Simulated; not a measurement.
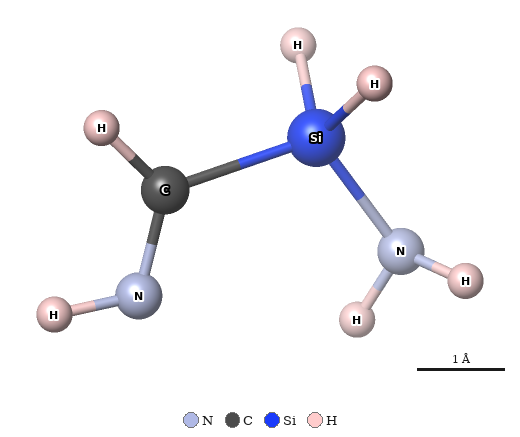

Fig. 1: The structure (ball-and-stick view, seen at a tilt).

## Frequency calculation, with input and output: CH6N2Si

CH6N2Si, computed with RKS PBE/def2-SVPD.

It belongs to a series of runs on one base structure; here: vibrations at the highest image of the band.

**Log**
```
Engine: dft, aarch64-unknown-linux-gnu
Functional definition: PBE
  parameter kappa = 0.804
  parameter beta = 0.06672455060314922
  exchange = pbe_x(kappa = kappa, mu = beta*pi^2/3)
  correlation = pbe_c(beta = beta)
1131 factors; their error is unknown
mean field evaluation 1: about -11966.3441 eV, gradient 7.3e1 eV
mean field evaluation 2: about -11923.0117 eV, gradient 1.4e2 eV
mean field evaluation 4: about -11976.8164 eV, gradient 2.2e1 eV
mean field evaluation 8: about -11977.9271 eV, gradient 3.1e-1 eV
mean field evaluation 16: about -11977.8749 eV, gradient 6.8e-4 eV
mean field -11977.87493537 eV, -440.1787849795 hartree, gradient 4.2e-5 eV, S^2 0.000000; 0 other end points of the search recorded, 0 dependent functions left out
the calculation of the forces begins
reference -11977.87497987 eV, -440.1787866149 hartree; 20, 20 occupied and 112, 112 virtual orbitals, 1131 factors
these checks for a lower state are left out or cut short: stability, starts, cluster_reference, orbital_swaps, neighbouring_geometries, increment
1131 factors; their error is unknown
mean field -11977.87483640 eV, -440.1787813426 hartree, gradient 1.4e-6 eV, S^2 0.000000; 0 other end points of the search recorded, 0 dependent functions left out
[... from here on the field's lines of each further geometry are left out, up to the last ...]
the calculation of the forces begins
reference -11977.87491529 eV, -440.1787842418 hartree; 20, 20 occupied and 112, 112 virtual orbitals, 1131 factors
these checks for a lower state are left out or cut short: stability, starts, cluster_reference, orbital_swaps, neighbouring_geometries, increment
1131 factors; their error is unknown
mean field -11977.87489737 eV, -440.1787835830 hartree, gradient 2.7e-6 eV, S^2 0.000000; 0 other end points of the search recorded, 0 dependent functions left out
the calculation of the forces begins
reference -11977.87494187 eV, -440.1787852183 hartree; 20, 20 occupied and 112, 112 virtual orbitals, 1131 factors
WARN: phonons: modes at or below zero, which the zero-point energy, F, S and C_V leave out: 1, the lowest at -117.97 cm⁻¹. A minimum has none, and a first-order saddle one
Total energy: -11977.87497987 eV, -440.1787866149 hartree
Atom 0 at    -0.421028     0.632276    -1.665566 Å, force     0.000519     0.011863     0.003529 eV/Å
Atom 1 at    -0.979896    -0.112870    -0.778680 Å, force     0.001910    -0.006553     0.003625 eV/Å
Atom 2 at    -0.071647    -0.380406     0.884749 Å, force    -0.002257    -0.004785    -0.007355 eV/Å
Atom 3 at     1.504755     0.368330     0.865875 Å, force     0.003363     0.002401    -0.000430 eV/Å
Atom 4 at    -1.007161     0.741216    -2.510654 Å, force     0.001261    -0.005155    -0.001409 eV/Å
Atom 5 at    -1.988757    -0.570430    -0.939502 Å, force    -0.001880     0.002718     0.000962 eV/Å
Atom 6 at     0.080542    -1.849575     1.170862 Å, force    -0.000814    -0.000496     0.000896 eV/Å
Atom 7 at    -0.975437     0.207615     1.938637 Å, force    -0.000095     0.000617     0.000942 eV/Å
Atom 8 at     2.320787    -0.241791     0.816436 Å, force    -0.000231     0.000238     0.004533 eV/Å
Atom 9 at     1.620944     1.154332     0.220943 Å, force    -0.001777    -0.000846    -0.005291 eV/Å
Dipole moment:    -0.140917    -0.162297    -0.195993 e Å
Vibrations: -117.97 113.41 174.73 383.81 417.05 431.37 599.27 613.69 750.88 816.68 833.75 894.23 915.06 1104.23 1140.45 1334.21 1507.99 1622.59 2136.59 2159.67 2876.11 3331.90 3480.92 3583.34 cm⁻¹, zero-point energy 1.935512 eV
```

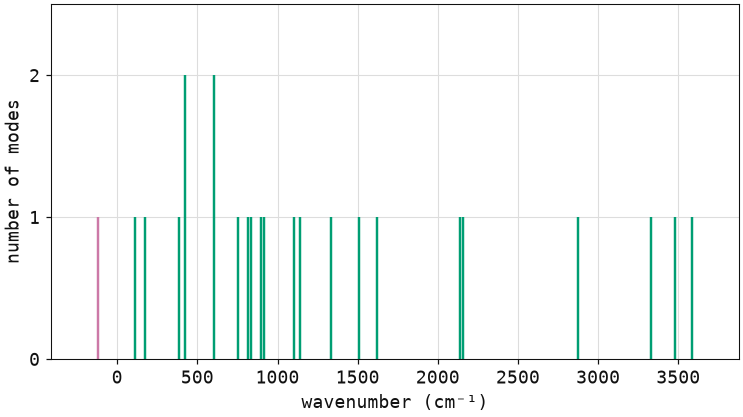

Fig. 2: Harmonic vibrational wavenumbers from the force constants; neighbouring modes closer than 17 cm⁻¹ are counted in one stick, and imaginary ones are drawn at negative wavenumbers. 24 modes from 118i to 3583 cm⁻¹, 1 imaginary beyond 8i (118i cm⁻¹): a first-order saddle point, if the geometry is stationary.

This output came from the following input.

**The input**
```yaml
crystal:
  periodic: [false, false, false]
  atoms:
    - { symbol: "N", position_ang: [-0.421028, 0.632276, -1.665566] }
    - { symbol: C, position_ang: [-0.979896, -0.11287, -0.77868] }
    - { symbol: Si, position_ang: [-0.071647, -0.380406, 0.884749] }
    - { symbol: "N", position_ang: [1.504755, 0.36833, 0.865875] }
    - { symbol: H, position_ang: [-1.007161, 0.741216, -2.510654] }
    - { symbol: H, position_ang: [-1.988757, -0.57043, -0.939502] }
    - { symbol: H, position_ang: [0.080542, -1.849575, 1.170862] }
    - { symbol: H, position_ang: [-0.975437, 0.207615, 1.938637] }
    - { symbol: H, position_ang: [2.320787, -0.241791, 0.816436] }
    - { symbol: H, position_ang: [1.620944, 1.154332, 0.220943] }
basis:
  gaussian: { orbitals: def2-SVPD }
hamiltonian:
  xc: pbe
phonons: {}
```

Launched with:
```bash
dft run input.yaml --threads 2 --pin off --max-ram 3072MiB --backend cpu --events-out ev --progress --plain --runs-dir out
```

**Results in brief**

| quantity | value |
| --- | --- |
| outcome | converged |
| total energy | −11977.8750 eV |
| mean-field energy | −11977.8750 eV |
| largest force (length of the vector) | 0.012 eV/Å |
| hardware | 2 threads of Arm Neoverse N1, 16 GiB of memory available, shared host |
| wall time | 2.1 min (CPU time 4.1 min) |
| peak memory | 0.15 GiB |
